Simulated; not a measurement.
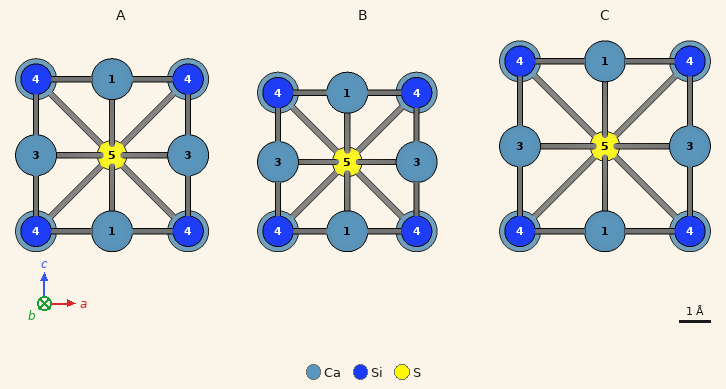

3 geometries from one relaxation of crystalline Ca3SiS (a generated structure, set up in Pm-3m) (coarse preliminary run), in shuffled order. The picture is a ball-and-stick view of the cell of the calculation, seen along the b axis.

These are results of an electronic-structure code, DFT PBE, scalar-relativistic, plane waves, PAW, not measurements. Settings: plane-wave cutoff 420 eV; k-point mesh 4 × 4 × 4; occupations gaussian; smearing width 0.1 eV; no spin polarisation; cell and atoms relaxed; force threshold 0.04 eV/Å; at most 70 steps.

**Order the frames from highest to lowest energy.**

B, A, C. They are steps 0, 2, 8, at +1620 meV per atom, +444 meV per atom relative to the last. Over 6 accepted moves (8 points after the start) the energy falls by 1620 meV per atom. All forces vanish by symmetry, so only the cell relaxes. The pressure goes from 50.68 to 0.28 GPa. The SCF was repeated twice at an unchanged geometry on a basis and grid sized afresh for the cell, which shifted the energy by 29.2 meV per atom at most. No atom moves by more than 0.005 Å relative to the cell. The volume changes by +84.4 %, with a = b = c 4.480 → 5.494 Å (+22.6 %). Near-neighbour distances that change, for instance: Ca–Ca 3.168 → 3.885 Å, Ca–S 3.168 → 3.885 Å, Ca–Si 2.240 → 2.747 Å. The space group stays Pm-3m (No. 221). Cost: 13 s on 1 thread of Intel(R) Xeon(R) Platinum 8375C CPU @ 2.90GHz (Ice Lake), with other jobs on the host, peak memory 0.46 GiB.
